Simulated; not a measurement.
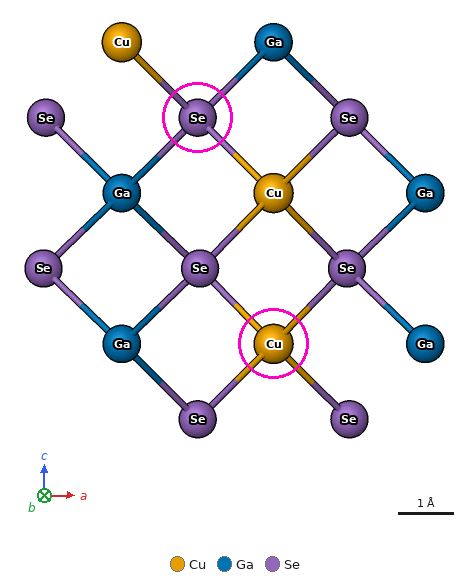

Perfect GaCuSe2. The picture is a ball-and-stick view of the atoms within 4.6 Å of one point, seen along the b axis.

Computed with DFT, PBEsol, PAW, plane waves. (plane-wave cutoff 420 eV; k-point mesh 1 × 1 × 1; mesh shifted by (0.25, 0.25, 0.25); collinear spin) Fermi-Dirac smearing of 0.01 eV. The axes drawn are those of the host's conventional cell.

A copper atom is taken out (a vacancy) and a selenium atom is taken out (a vacancy), the two sites 4.6 Å apart at the ringed places, in charge state 0. The supercell has 64 sites, and the atoms are relaxed at the host's cell.

> How do the neighbours respond?

Around the empty Cu site the host had 4 Se at 2.38 Å; after relaxation the nearest atoms are 4 Se at 2.19 to 2.27 Å. Around the empty Se site the host had 2 Cu at 2.38 Å, 2 Ga at 2.43 Å; after relaxation the nearest atoms are 2 Ga at 1.95 to 2.03 Å. Of the host's atoms, a gallium atom moves furthest from its site, by 0.62 Å. The cell's net moment is 0.81 μB.

The relaxed defect, seen from the same direction:

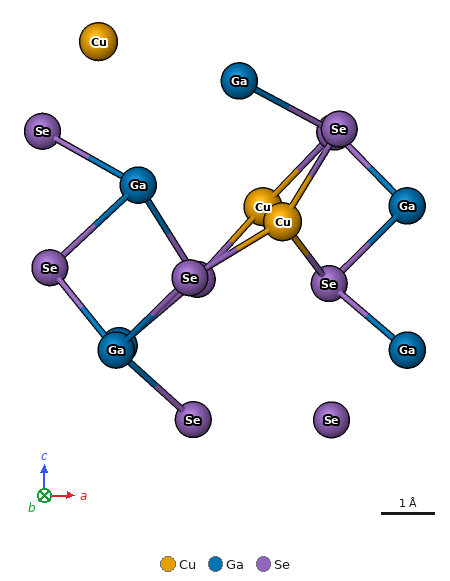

The PBEsol relaxation behind this (62 atoms in its input) took 44 s (wall time) on one NVIDIA H100 GPU, with 4 threads of AMD EPYC 7R13. Command: `dft run in.yaml --threads 4 --pin off --max-ram 61750MiB --runs-dir r --events-out ev --progress --plain --backend cuda --devices 0, --max-vram 37GiB`. The machine was shared, and the program was a development build.
